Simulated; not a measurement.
**3 C2H6 + 5 OCS in a periodic box: molecular dynamics**

Purpose: to see how the packed molecules move, order and perhaps react. The start is relaxed first. Runs: 270 steps of 0.5 fs under a Langevin thermostat at 1500 K; 400 steps of 0.5 fs under a Nosé-Hoover thermostat at 1500 K. The molecules were packed at random to 0.939 g/cm³.

Method: DFT PBE, plane waves, PAW, scalar-relativistic, no spin polarisation.

## Step 1: The starting structure

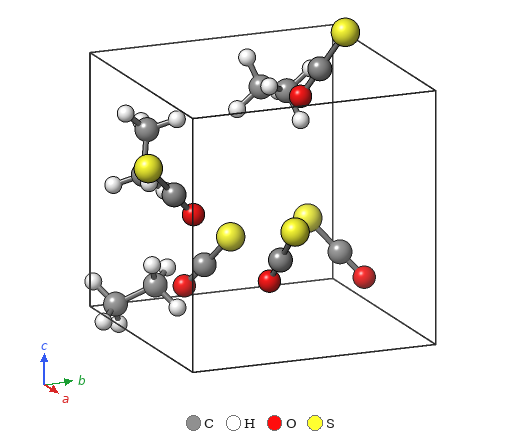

The starting structure, seen slightly off an axis (carbon grey, hydrogen white, oxygen red, sulfur yellow). Each atom of the cell is drawn once.

Its coordinates follow in the input file.

## Step 2: Preparing the start

Contents of input.yaml:

```yaml
crystal:
  lattice:
    - [8.840823, 0.0, 0.0]
    - [0.0, 8.840823, 0.0]
    - [0.0, 0.0, 8.840823]
  atoms:
    - { symbol: C, position: [0.0063743, 0.0737897, -0.0143009] }
    - { symbol: C, position: [0.0841587, 0.2046073, 0.0667439] }
    - { symbol: H, position: [-0.0736375, 0.0162459, 0.0603125] }
    - { symbol: H, position: [-0.0563002, 0.1134316, -0.1131987] }
    - { symbol: H, position: [0.0885924, -0.0100042, -0.0530196] }
    - { symbol: H, position: [0.1641705, 0.2621511, -0.0078696] }
    - { symbol: H, position: [0.0019406, 0.2884011, 0.1054626] }
    - { symbol: H, position: [0.1468332, 0.1649653, 0.1656417] }
    - { symbol: C, position: [0.2910157, 0.0675503, 0.5704972] }
    - { symbol: C, position: [0.2350919, 0.106523, 0.7288814] }
    - { symbol: H, position: [0.2742171, 0.1620973, 0.4926575] }
    - { symbol: H, position: [0.4115991, 0.0403546, 0.5711222] }
    - { symbol: H, position: [0.2307051, -0.030098, 0.5245863] }
    - { symbol: H, position: [0.2518905, 0.011976, 0.8067211] }
    - { symbol: H, position: [0.2954025, 0.2041713, 0.7747923] }
    - { symbol: H, position: [0.1145085, 0.1337187, 0.7282564] }
    - { symbol: C, position: [0.3648051, 0.6275725, 0.8587277] }
    - { symbol: C, position: [0.1979201, 0.5917867, 0.8342188] }
    - { symbol: H, position: [0.4256739, 0.529187, 0.9022666] }
    - { symbol: H, position: [0.4191739, 0.6616743, 0.7530799] }
    - { symbol: H, position: [0.3793013, 0.7196756, 0.9398896] }
    - { symbol: H, position: [0.1370513, 0.6901722, 0.7906799] }
    - { symbol: H, position: [0.1834238, 0.4996836, 0.753057] }
    - { symbol: H, position: [0.1435513, 0.5576849, 0.9398666] }
    - { symbol: O, position: [0.3683435, 0.203874, 0.1376249] }
    - { symbol: C, position: [0.4448119, 0.253519, 0.2349129] }
    - { symbol: S, position: [0.5463566, 0.319444, 0.3641045] }
    - { symbol: O, position: [0.7417976, 0.5244263, -0.0540702] }
    - { symbol: C, position: [0.77921, 0.5879696, 0.0570135] }
    - { symbol: S, position: [0.828891, 0.6723505, 0.2045247] }
    - { symbol: O, position: [0.7043045, 1.0993195, 0.5168487] }
    - { symbol: C, position: [0.7297772, 1.0087553, 0.6113277] }
    - { symbol: S, position: [0.7636031, 0.8884925, 0.7367892] }
    - { symbol: O, position: [0.8451048, 0.3525361, 0.2634267] }
    - { symbol: C, position: [0.9283579, 0.3627723, 0.3670662] }
    - { symbol: S, position: [1.0389122, 0.3763652, 0.5046922] }
    - { symbol: O, position: [0.3728655, 0.9428953, 0.0911955] }
    - { symbol: C, position: [0.3182785, 0.8660543, 0.1854968] }
    - { symbol: S, position: [0.2457908, 0.7640148, 0.3107222] }
basis:
  ecutwfc: 420.0
kpoints:
  mp_grid: { grid: [1, 1, 1] }
hamiltonian:
  xc: pbe
scf:
  occupations: { method: fermi_dirac, width: 0.02 }
  lower_state_search: "off"
relax:
  f_tol: 0.3
  max_steps: 15
  adjacent_minimum: "off"
output:
  write_density: true
  write_potential: true
  elf: true
  volumetric_format: npy
```

Started as:

```bash
> dft run input.yaml --threads 1 --pin off --max-ram 3072MiB --backend cpu --events-out ev --progress --plain --runs-dir out
```

Output, cut to the lines that bear on the results:

```text
Warning: RAYON_NUM_THREADS=1 ignored (pool sized by the plan → 1); use --threads N
[...]
Pseudopotentials: kind: paw
Pseudopotential: C, paw, valence charge 4, recommended cutoff 420 eV (normal), C.paw
Pseudopotential: H, paw, valence charge 1, recommended cutoff 420 eV (normal), H.paw
Pseudopotential: O, paw, valence charge 6, recommended cutoff 420 eV (normal), O.paw
Pseudopotential: S, paw, valence charge 6, recommended cutoff 420 eV (normal), S.paw
Functional definition: PBE
[...]
Crystal: 39 atoms, lattice volume = 691.000 Å³
Basis set: ecut = 420 eV, 13517 PW (Γ), exchange–correlation on 120×120×120 points (8 copies of the dense FFT grid, shifted against one another)
[...]
Space group: P1 (ITA 1), of the structure as read, at distance tolerance 8.8e-5 Å
k-points: 1
[...]
SCF iter   1: F=—  HF=-10392.811558 eV  |F-HF|=—  |Δ(HF+E_count)|=         —  Δρ=4.82e-3  dr2=4.94e-1  ethr=1.77e-3  ⟨swp⟩=6.0  Hψ=460  notcnv=0  defer=14
[...]
relax step   1: F+E_penalty+E_count = -10392.61361907 eV  Δ(F+E_penalty+E_count) = +0.000e0 eV  max|allowed force component| = 1.559e0 eV/Å  Δτ_max = 0.0000 Å  (7 SCF iters, dr2 threshold 1.00e-4 eV, accepted)
[...]
relax step   7: F+E_penalty+E_count = -10394.17992487 eV  Δ(F+E_penalty+E_count) = -9.134e-2 eV  max|allowed force component| = 3.285e-1 eV/Å  Δτ_max = 0.2000 Å  (6 SCF iters, dr2 threshold 1.00e-4 eV, accepted)
[...]
relax step   8: F+E_penalty+E_count = -10394.23472406 eV  Δ(F+E_penalty+E_count) = -5.480e-2 eV  max|allowed force component| = 2.715e-1 eV/Å  Δτ_max = 0.1926 Å  (10 SCF iters, accepted)
NSCF: frozen V_eff on 1 k-points
```

## Step 3: The output, continued: start relaxed

The log, continued:

```text
the band table was solved once a step of the walk had ended and its energy, with any forces and stress, was formed, with the checks that follow a solve (605 applications of the Hamiltonian). They found nothing against the state; the energy, forces and stress were not computed again (output.eigenvalues in the input reference)
WARN: The input density's exchange-correlation potential varies sharply where the density is thin. Do not read a vacuum level from v_tot or v_xc, or from such a field of the output density. On a cell that repeats whose density bears no net charge and no dipole along the vacuum's axis use v_es (v_loc + v_h of the components); under efield.dipole_correction with no amplitude use v_es + v_field, which holds any external_charges[].barrier, or the levels of the report's work_function block, which leave it out; under a non-zero efield.amplitude the vacuum is tilted and has no level; on a cell that repeats and bears such a dipole with no correction it is tilted too, and efield.dipole_correction with no amplitude gives each side of its ramp a level where efield: is served; in a cell that repeats whose density bears a net charge (total_charge, or a fill off its count) it is curved and has none; of a slab under crystal.periodic whose density bears no net charge use v_es, which has a level on each side, short of where the two are joined; of another it falls or rises all the way out and has none; of a slab beside external_charges read slab_vacuum_level instead, which it has where they leave it neutral. The grid or the basis barely resolves most such structure, and the values can differ between equally converged runs; as a rule a tighter scf.convergence.dr2_threshold does not remove it. Where the density itself ripples (under the LDA too) a higher basis.ecutwfc lessens it. The files hold the spikes' plane waves up to the density's cutoff. Files: v_tot and the like, and their columns of v_z.tsv (output.write_potential); v_xc and the like, and their columns of v_comp_z.tsv (output.write_potential_components); where files of the output density stand in their place, no point of their own thin density is over the threshold below, and this is of outcome.potential() and, of a run that writes arrays (npy), the arrays of these names. Measured: with its Gaussian average of σ = 0.25 Å subtracted twice, the exchange-correlation potential is over 0.1 eV at 1655 of the grid points where the equally averaged density (valence and model cores) is under 1e-3 e/Å³, and 2.12 eV at the most among them, at an averaged density of 2.1e-4 e/Å³. See output.write_potential in the manual, Limitations
Free energy (F): -10394.234724 eV
Harris-Foulkes:  -10394.234724 eV  (|F-HF|=9.17e-9)
Internal energy: -10394.234724 eV  (E = F + TS)
E sigma→0 (E₀):  -10394.234724 eV
Fermi energy:    -0.407040 eV
--- Per-component energies (eV) ---
  E_band       = -1080.196872
  E_kinetic    = 2623.093711
  E_local      = -8072.427385  (includes V_loc(G=0)·N_el)
  E_nonlocal   = 719.914782
  E_hartree    = 2841.557299
  E_xc         = -1525.281478
  E_vxc        = -1742.767032  (∫ρ·V_xc dr)
  E_paw        = -4895.028337  (= ΣΔE_a)
  E_vpaw       = -291.111943  (= ΣTr[D̂ρ^β])
  E_aug_tail   = -0.012676  (compensation charges beyond the density's cutoff)
  E_ewald      = -2086.050640
  E_smearing   = -0.000000  (= −TS)
  E_closure    = -0.000000  (closes the sum)
  Σ components = -10394.234724   (vs F -10394.234724, Δ=0.00e0)
--- Forces (eV/Å), atoms counted from 1 ---
  atom   1  C     -0.03901250    -0.05450060     0.00118949
  atom   2  C      0.02985063     0.04086576     0.01421936
  atom   3  H      0.06809207     0.03255403    -0.06236994
  atom   4  H      0.01535311    -0.02058969     0.03891509
  atom   5  H     -0.06033956     0.06793333     0.01607417
  atom   6  H     -0.05381553    -0.02181090     0.05273214
  atom   7  H      0.05174531    -0.05049531    -0.00948860
  atom   8  H     -0.02004659     0.02097053    -0.03863176
  atom   9  C     -0.03587049    -0.00631571     0.03644180
  atom  10  C      0.04635448     0.01116861    -0.05047776
  atom  11  H      0.00281249    -0.03846264     0.05426132
  atom  12  H     -0.03127981    -0.01475887    -0.00588949
  atom  13  H      0.05059292     0.04890987     0.01050543
  atom  14  H      0.01333990     0.02416429    -0.04227949
  atom  15  H     -0.04953828    -0.07165616    -0.01809898
  atom  16  H      0.03439219     0.00705927    -0.01017156
  atom  17  C      0.00947963     0.00605741    -0.01749943
  atom  18  C     -0.01163954    -0.02062696     0.00935605
  atom  19  H     -0.00391636     0.01431830    -0.01861241
  atom  20  H     -0.01837467     0.01029005     0.05843227
  atom  21  H     -0.00998903    -0.04024016    -0.04073020
  atom  22  H      0.00332739    -0.01245556     0.00456446
  atom  23  H      0.01363058     0.03302223     0.03158821
  atom  24  H      0.01624601     0.01097997    -0.03866531
  atom  25  O      0.04872646     0.16486117     0.25400326
[...]
  atom  26  C     -0.00153770    -0.04753397    -0.07295427
  atom  27  S     -0.02264981    -0.07480101    -0.16950786
  atom  28  O      0.02848551     0.07132001     0.08211591
  atom  29  C     -0.01720446    -0.03936548    -0.03877283
  atom  30  S     -0.01819843    -0.03640412    -0.04565223
  atom  31  O      0.01735416    -0.27150499     0.17476851
  atom  32  C     -0.00363892     0.10793883    -0.06351359
  atom  33  S     -0.00088073     0.13135540    -0.12495215
  atom  34  O     -0.03534863    -0.00282038     0.00504069
  atom  35  C      0.00599991     0.01299158     0.03860105
  atom  36  S     -0.00387600     0.01081673    -0.02000294
  atom  37  O     -0.09444232    -0.12597773     0.10611667
  atom  38  C      0.03888479     0.04644251    -0.04224740
  atom  39  S      0.03692238     0.07640072    -0.05839168
  max |Σ_I F_I| component: 1.00e-4 eV/Å
--- Band table (eV) ---
  k-point 0: bands = ["-24.2443", "-24.2239", "-24.1988", "-24.1370", "-24.0325", "-16.3337", "-16.3174", "-16.2668", "-16.2287", "-16.1103", "-14.3953", "-14.3075", "-14.1794", "-10.8857", "-10.7853", "-10.6805", "-9.3394", "-9.2487", "-9.2384", "-9.1920", "-9.0190", "-7.6852", "-7.5426", "-7.5421", "-7.4700", "-7.4520", "-7.4317", "-7.4190", "-7.3656", "-7.3503", "-7.3169", "-7.2932", "-7.2446", "-7.1200", "-7.0622", "-7.0323", "-6.4539", "-6.3260", "-6.2853", "-6.1895", "-6.1467", "-6.0436", "-4.7746", "-4.6727", "-4.5587", "-4.0358", "-4.0039", "-3.9263", "-3.8761", "-3.8101", "-3.7460", "-3.4234", "-3.3617", "-3.2732", "-3.2265", "-3.1435", "-3.1328", "-3.1214", "-3.0638", "-2.9682", "-2.8424", "2.0321", "2.0679", "2.0949", "2.1906", "2.2075", "2.3043", "2.3663", "2.3772", "2.4568", "2.4814", "2.7287", "3.9658", "4.2372", "4.3123", "4.4288", "4.5464", "4.7360", "4.8170", "4.9546", "5.1334", "5.3646", "5.4495", "5.6468", "5.6901", "5.9913", "6.0606", "6.3376", "6.4024", "6.5440", "6.6489", "6.7306", "6.8257", "7.0131", "7.0819", "7.1484", "7.3554", "7.6179", "7.6828", "7.8330"]
--- Relaxed structure (8 steps of the walk, 8 accepted, 0 SCFs on fresh bases) ---
  F+E_penalty+E_count = -10394.23472406 eV   max|allowed force component| = 2.715e-1 eV/Å
  atoms:
    - { symbol: C, position: [-0.0248637381639433, 0.07860477721126541, 0.0030540657137910904] }
    - { symbol: C, position: [0.07879281657173007, 0.2026922677224145, 0.06325018877923322] }
    - { symbol: H, position: [-0.11983382429422937, 0.056477929337581924, 0.08050757782564581] }
    - { symbol: H, position: [-0.0737638115635894, 0.11017796514798944, -0.10694161327441962] }
    - { symbol: H, position: [0.036548269483283984, -0.02862722491204026, -0.01295455329123456] }
    - { symbol: H, position: [0.17716590936075396, 0.22075764306399642, -0.010469202383599423] }
    - { symbol: H, position: [0.018042977192953138, 0.31081176258556253, 0.07194086529628035] }
    - { symbol: H, position: [0.12266442823722035, 0.17433212880829346, 0.1762491041928839] }
    - { symbol: C, position: [0.2968725524519966, 0.035928838236020805, 0.5597780819508902] }
    - { symbol: C, position: [0.2710695735394168, 0.11165099284408045, 0.7128485396244171] }
    - { symbol: H, position: [0.26434992140094193, 0.1109582952706337, 0.46589289241150267] }
    - { symbol: H, position: [0.41632980943911074, 0.005721303679549092, 0.5434409771635701] }
    - { symbol: H, position: [0.2296598699253034, -0.06824136699219559, 0.5490988576148523] }
    - { symbol: H, position: [0.30051112926892837, 0.03589071026709816, 0.8070013701971012] }
    - { symbol: H, position: [0.3398495852325062, 0.2147841617659995, 0.7251740297340318] }
    - { symbol: H, position: [0.15185465206234194, 0.14368420798002632, 0.7271137303602718] }
    - { symbol: C, position: [0.37049110763326776, 0.6159824966383356, 0.8346401655582264] }
    - { symbol: C, position: [0.19953837307248323, 0.5916909746468056, 0.8397285516028266] }
    - { symbol: H, position: [0.43089264040239206, 0.5228915503239785, 0.8906434768672679] }
    - { symbol: H, position: [0.41194747961798794, 0.6228910676714213, 0.7174784983527294] }
    - { symbol: H, position: [0.4034818303077972, 0.7217975409817617, 0.8910656017303972] }
    - { symbol: H, position: [0.13837200903748054, 0.6841304265494227, 0.7833272758158515] }
    - { symbol: H, position: [0.16738017925325932, 0.48529547382458443, 0.7839317585088482] }
    - { symbol: H, position: [0.158228161897227, 0.5850377067177315, 0.9567812903599896] }
    - { symbol: O, position: [0.4501610014748211, 0.2865397106478044, 0.17121066287411701] }
    - { symbol: C, position: [0.4603482105780866, 0.3432708860076623, 0.2903286486101208] }
    - { symbol: S, position: [0.4730524615882674, 0.41922800877701666, 0.45047411626187367] }
    - { symbol: O, position: [0.7615364260455493, 0.5289555083064459, -0.05655249952414176] }
    - { symbol: C, position: [0.7671951925729023, 0.6107554660992112, 0.04733942074645718] }
    - { symbol: S, position: [0.7748333388342085, 0.7213969119260675, 0.1854260418383398] }
    - { symbol: O, position: [0.7439071820068731, 1.0786302150562834, 0.5304912126729671] }
    - { symbol: C, position: [0.7505341361447412, 0.965003785360235, 0.5984023297604127] }
    - { symbol: S, position: [0.7589576661764149, 0.8122996637864711, 0.6884114154791505] }
    - { symbol: O, position: [0.8128198623246735, 0.3249414567680639, 0.286860916952625] }
    - { symbol: C, position: [0.8994852434746784, 0.36140290443017187, 0.3794551049864696] }
    - { symbol: S, position: [1.0151886661014669, 0.41127779522954167, 0.5039775080090337] }
    - { symbol: O, position: [0.3968615126729036, 0.9313460123150066, 0.1218804178438166] }
    - { symbol: C, position: [0.3216853941014951, 0.8440224209509732, 0.1869909837192508] }
    - { symbol: S, position: [0.221720004536297, 0.7257141249687277, 0.27347008905815173] }
```

Wall time 32 s (1 thread of Intel Xeon Platinum 8488C (Sapphire Rapids), shared host); peak memory 0.64 GiB.

The steps of the relaxation:

```
step  energy from step 1 (eV/cell)  largest force component (eV/Å)
   1                        0.0000                          1.5595
   2                       -0.6215                          0.7528
   3                       -0.9499                          0.6215
   4                       -1.1504                          1.0081
   5                       -1.3547                          0.7295
   6                       -1.4750                          0.6572
   7                       -1.5663                          0.3285
   8                       -1.6211                          0.2715
```

Step 1 is the start.

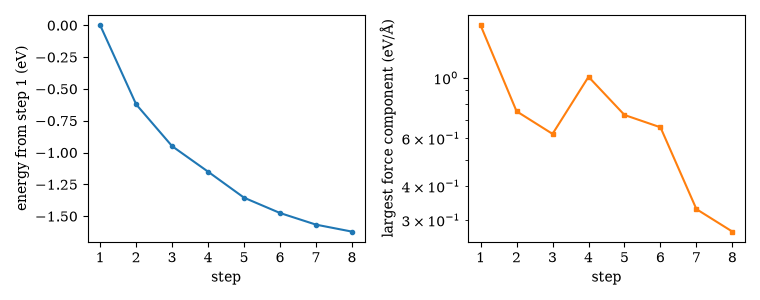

How energy and force went from step to step.

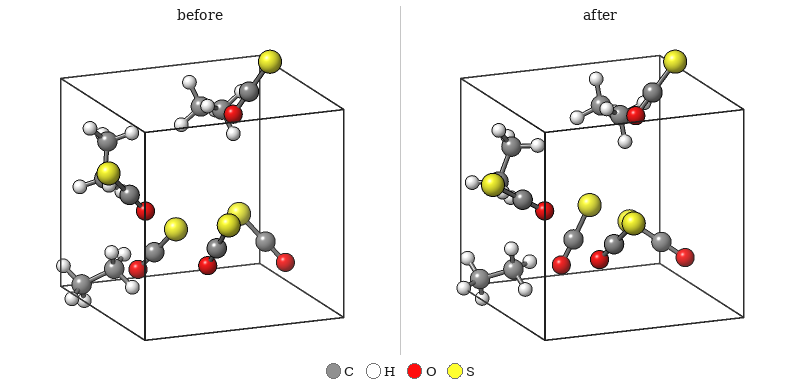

Before and after, at one scale. Each atom of the cell is drawn once.

The atom that moved most is S27, by 1.33 Å.

[end of part 1 of 3]
